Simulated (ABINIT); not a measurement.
**NbSi: positron calculation (part 1 of 2)**

NbSi (Fm-3m, 2 atoms in the cell), computed with Kohn-Sham DFT of a periodic cell, PBE, JTH PAW PBE v2.0, no spin polarisation (ABINIT 10.8.3).

The structure was built on a prototype by a generator; it need not be a known phase. The geometry was changed: volume scaled by 0.92.

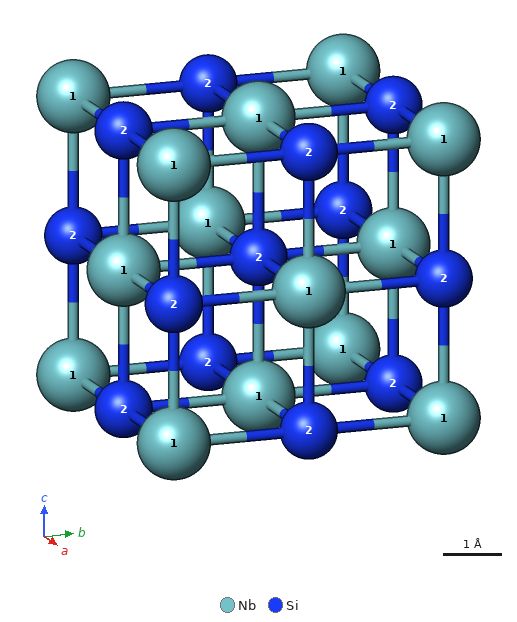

*The structure (ball-and-stick view of the cell 4 times as large as that of the calculation, set on its symmetry axes, seen slightly off an axis; atoms are numbered from 1 in the order of the input). An atom can appear more than once, as a periodic image.*

Near neighbours in the periodic cell (some may lie outside the picture): Nb has 6 Si at 2.50 Å; Si has 6 Nb at 2.50 Å.

## Results in brief

```json
{"quantity": "outcome", "value": "converged"}
{"quantity": "space group (tolerance 0.01 Å)", "value": "Fm-3m (225)"}
{"quantity": "electrons treated", "value": "17"}
{"quantity": "free energy", "value": "−1674.3152 eV"}
{"quantity": "positron lifetime (one of the program's estimates)", "value": "137.0 ps"}
{"quantity": "Fermi energy", "value": "12.726 eV"}
{"quantity": "gap on the k-point mesh", "value": "none (metallic)"}
{"quantity": "pressure", "value": "14.83 GPa"}
{"quantity": "largest force (length of the vector)", "value": "under 0.001 eV/Å"}
{"quantity": "hardware", "value": "1 thread of Intel Xeon (Granite Rapids), 32 GiB of memory available, shared host"}
{"quantity": "wall time", "value": "6.7 s"}
{"quantity": "peak memory", "value": "0.08 GiB"}
```

## Notes

Points of doubt noted for this run: PAW basis incomplete for positron. The cell is under a pressure of 14.8 GPa at this level, so it is not at its equilibrium volume.

## Input
```
# Datasets
ndtset 2

# Pseudopotentials
pp_dirpath "./"
pseudos "Nb.GGA_PBE-JTH.xml, Si.GGA_PBE-JTH.xml"

# Structure
structure "poscar:POSCAR"
natom 2
chkprim 0
chksymtnons 0
tolsym 1.0e-6

# Plane-wave basis
ecut 435.382180 eV
pawecutdg 32.0

# Exchange and correlation
ixc 11

# SCF cycle
nstep 80

# Output
iomode 3
prteig 0
prtebands 0
prtwf 0

# Dataset 1: electrons
kptopt1 1
ngkpt1 6 6 6
nshiftk1 1
shiftk1 0.0 0.0 0.0
nband1 13
occopt1 3
tsmear1 0.05 eV
tolvrs1 1.0e-10
prtden1 1

# Dataset 2: positron in the electrons' density
positron2 1
ixcpositron2 11
getden2 1
kptopt2 0
nkpt2 1
kpt2 0.0 0.0 0.0
nband2 1
occopt2 2
occ2 1.0
posocc2 1.0
toldfe2 1.0e-7
nline2 10
nnsclo2 2
optforces2 0
optstress2 0
prtden2 0
```

## File POSCAR
```
NbSi
1.0
    0.0000000000      2.5032782986      2.5032782986
    2.5032782986      0.0000000000      2.5032782986
    2.5032782986      2.5032782986      0.0000000000
Nb Si
1 1
Direct
    0.0000000000      0.0000000000      0.0000000000  Nb
    0.5000000000      0.5000000000      0.5000000000  Si
```

Launched with:
```bash
abinit run.abi > log 2>&1
```

## Output
```
.Version 10.8.3 of ABINIT
 DATASET    1 : space group Fm -3 m (#225); Bravais cF (face-center cubic)
================================================================================
 Values of the parameters that define the memory need for DATASET  1.
     intxc =       0    ionmov =       0      iscf =      17    lmnmax =      18
     lnmax =       6     mgfft =      27  mpssoang =       3    mqgrid =    3001
     natom =       2  nloc_mem =       2    nspden =       1   nspinor =       1
    nsppol =       1      nsym =      48    n1xccc =       1    ntypat =       2
    occopt =       3   xclevel =       2
       mpw =         656          nfft =       19683          nkpt =          16
 PAW method is used; the additional fine FFT grid is defined by:
   mgfftf=        36    nfftf =     46656
================================================================================
================================================================================

 DATASET    2 : space group Fm -3 m (#225); Bravais cF (face-center cubic)
================================================================================
 Values of the parameters that define the memory need for DATASET  2.
     intxc =       0    ionmov =       0      iscf =      17    lmnmax =      18
     lnmax =       6     mgfft =      27  mpssoang =       3    mqgrid =    3001
     natom =       2  nloc_mem =       2    nspden =       1   nspinor =       1
    nsppol =       1      nsym =      48    n1xccc =       1    ntypat =       2
    occopt =       2   xclevel =       2
       mpw =         323          nfft =       19683          nkpt =           1
 PAW method is used; the additional fine FFT grid is defined by:
   mgfftf=        36    nfftf =     46656
================================================================================
================================================================================

--------------------------------------------------------------------------------
------------- Echo of variables that govern the present computation ------------
--------------------------------------------------------------------------------
 -outvars: echo values of preprocessed input variables --------
            acell      1.0000000000E+00  1.0000000000E+00  1.0000000000E+00 Bohr
              amu      9.29063800E+01  2.80855000E+01
          chkprim           0
      chksymtnons           0
             ecut      1.60000000E+01 Hartree
           getden1          0
           getden2          1
              ixc          11
      ixcpositron1          1
      ixcpositron2         11
           jdtset        1    2
           kptopt1          1
           kptopt2          0
         kptrlatt        6    0    0      0    6    0      0    0    6
          kptrlen1     4.01397118E+01
          kptrlen2     3.00000000E+01
            natom           2
            nband1         13
            nband2          1
           ndtset           2
            ngfft          27      27      27
          ngfftdg          36      36      36
             nkpt1         16
             nkpt2          1
            nline1          4
            nline2         10
           nnsclo1          0
           nnsclo2          2
            nstep          80
             nsym          48
           ntypat           2
           occopt1          3
           occopt2          2
        optforces1          2
        optforces2          0
        optstress1          1
        optstress2          0
        pawecutdg      3.20000000E+01 Hartree
         positron1          0
         positron2          1
           prtden1          1
           prtden2          0
        prtebands           0
           prteig           0
            prtwf           0
            rprim      0.0000000000E+00  4.7305104013E+00  4.7305104013E+00
                       4.7305104013E+00  0.0000000000E+00  4.7305104013E+00
                       4.7305104013E+00  4.7305104013E+00  0.0000000000E+00
           shiftk1     0.00000000E+00  0.00000000E+00  0.00000000E+00
           shiftk2     5.00000000E-01  5.00000000E-01  5.00000000E-01
          spgroup         225
           toldfe1     0.00000000E+00 Hartree
           toldfe2     1.00000000E-07 Hartree
           tolsym      1.00000000E-06
           tolvrs1     1.00000000E-10
           tolvrs2     0.00000000E+00
           tsmear1     1.83746611E-03 Hartree
           tsmear2     1.00000000E-02 Hartree
            typat      1  2
           useylm           1
           xangst      0.0000000000E+00  0.0000000000E+00  0.0000000000E+00
                       2.5032782986E+00  2.5032782986E+00  2.5032782986E+00
            xcart      0.0000000000E+00  0.0000000000E+00  0.0000000000E+00
                       4.7305104013E+00  4.7305104013E+00  4.7305104013E+00
             xred      0.0000000000E+00  0.0000000000E+00  0.0000000000E+00
                       5.0000000000E-01  5.0000000000E-01  5.0000000000E-01
            znucl       41.00000   14.00000

================================================================================

 chkinp: Checking input parameters for consistency, jdtset=   1.

 chkinp: Checking input parameters for consistency, jdtset=   2.

================================================================================
== DATASET  1 ==================================================================

--- !DatasetInfo
iteration_state: {dtset: 1, }
dimensions: {natom: 2, nkpt: 16, mband: 13, nsppol: 1, nspinor: 1, nspden: 1, mpw: 656, }
cutoff_energies: {ecut:  16.0, pawecutdg:  32.0, }
electrons: {nelect:   1.70000000E+01, charge:   0.00000000E+00, occopt:   3.00000000E+00, tsmear:   1.83746611E-03, }
meta: {optdriver: 0, ionmov: 0, optcell: 0, iscf: 17, paral_kgb: 0, }
...

 Exchange-correlation functional for the present dataset will be:
  GGA: Perdew-Burke-Ernzerhof functional - ixc=11
  J.P.Perdew, K.Burke, M.Ernzerhof, PRL 77, 3865 (1996)

 Real(R)+Recip(G) space primitive vectors, cartesian coordinates (Bohr,Bohr^-1):
 R(1)=  0.0000000  4.7305104  4.7305104  G(1)= -0.1056968  0.1056968  0.1056968
 R(2)=  4.7305104  0.0000000  4.7305104  G(2)=  0.1056968 -0.1056968  0.1056968
 R(3)=  4.7305104  4.7305104  0.0000000  G(3)=  0.1056968  0.1056968 -0.1056968
 Unit cell volume ucvol=  2.1171616E+02 bohr^3
 Angles (23,13,12)=  6.00000000E+01  6.00000000E+01  6.00000000E+01 degrees

 Coarse grid specifications (used for wave-functions):

 getcut: wavevector=  0.0000  0.0000  0.0000  ngfft=  27  27  27
         ecut(hartree)=     16.000   => boxcut(ratio)=   2.16156

 Fine grid specifications (used for densities):

 getcut: wavevector=  0.0000  0.0000  0.0000  ngfft=  36  36  36
         ecut(hartree)=     32.000   => boxcut(ratio)=   2.11319

--- Pseudopotential description ------------------------------------------------
- pspini: atom type   1  psp file is ./Nb.GGA_PBE-JTH.xml
 Pseudopotential format is: paw10
 basis_size (lnmax)=  6 (lmn_size= 18), orbitals=   0   0   1   1   2   2
 Spheres core radius: rc_sph= 2.22094190
 Shapefunction is BESSEL type: shapef(r,l)=aa(1,l)*jl(q(1,l)*r)+aa(2,l)*jl(q(2,l)*r)
 Radius for shape functions =  1.90969629
 Compensation charge density is not taken into account in XC energy/potential

- pspini: atom type   2  psp file is ./Si.GGA_PBE-JTH.xml
 Pseudopotential format is: paw10
 basis_size (lnmax)=  4 (lmn_size=  8), orbitals=   0   0   1   1
 Spheres core radius: rc_sph= 1.90944987
 Shapefunction is BESSEL type: shapef(r,l)=aa(1,l)*jl(q(1,l)*r)+aa(2,l)*jl(q(2,l)*r)
 Radius for shape functions =  1.60149249
 Compensation charge density is not taken into account in XC energy/potential

   3.46662020E+02                                ecore*ucvol(ha*bohr**3)
--------------------------------------------------------------------------------

================================================================================

--- !BeginCycle
iteration_state: {dtset: 1, }
solver: {iscf: 17, nstep: 80, nline: 4, wfoptalg: 10, }
tolerances: {tolvrs: 1.00E-10, }
...

     iter   Etot(hartree)      deltaE(h)  residm     nres2
 ETOT  1  -61.413172766603    -6.141E+01 4.208E-01 8.740E+00
 ETOT  2  -61.527695149733    -1.145E-01 3.220E-02 1.077E+00
 ETOT  3  -61.529592610629    -1.897E-03 6.186E-03 2.383E-01
 ETOT  4  -61.529867300291    -2.747E-04 5.241E-04 2.684E-03
 ETOT  5  -61.529920840608    -5.354E-05 1.679E-04 6.180E-04
 ETOT  6  -61.529938247409    -1.741E-05 9.765E-05 7.112E-05
 ETOT  7  -61.529944452234    -6.205E-06 7.889E-05 2.426E-05
 ETOT  8  -61.529946968666    -2.516E-06 4.745E-05 1.212E-05
 ETOT  9  -61.529948066466    -1.098E-06 3.788E-05 4.666E-06
 ETOT 10  -61.529948568696    -5.022E-07 2.242E-05 2.423E-06
 ETOT 11  -61.529948806014    -2.373E-07 1.808E-05 9.819E-07
 ETOT 12  -61.529948921257    -1.152E-07 1.068E-05 5.629E-07
 ETOT 13  -61.529948978216    -5.696E-08 8.648E-06 2.102E-07
 ETOT 14  -61.529949006732    -2.852E-08 5.086E-06 1.117E-07
 ETOT 15  -61.529949021211    -1.448E-08 4.123E-06 6.949E-08
 ETOT 16  -61.529949028603    -7.392E-09 2.413E-06 2.133E-08
 ETOT 17  -61.529949032387    -3.784E-09 1.961E-06 2.707E-08
 ETOT 18  -61.529949034377    -1.989E-09 1.143E-06 3.403E-09
 ETOT 19  -61.529949035393    -1.017E-09 9.323E-07 9.456E-09
 ETOT 20  -61.529949035942    -5.491E-10 5.412E-07 2.830E-10
 ETOT 21  -61.529949036217    -2.745E-10 4.432E-07 4.300E-09
 ETOT 22  -61.529949036365    -1.481E-10 2.563E-07 8.129E-11

 At SCF step   22       nres2   =  8.13E-11 < tolvrs=  1.00E-10 =>converged.

 Cartesian components of stress tensor (hartree/bohr^3)
  sigma(1 1)= -5.03993759E-04  sigma(3 2)=  0.00000000E+00
  sigma(2 2)= -5.03993759E-04  sigma(3 1)=  0.00000000E+00
  sigma(3 3)= -5.03993759E-04  sigma(2 1)=  0.00000000E+00
```
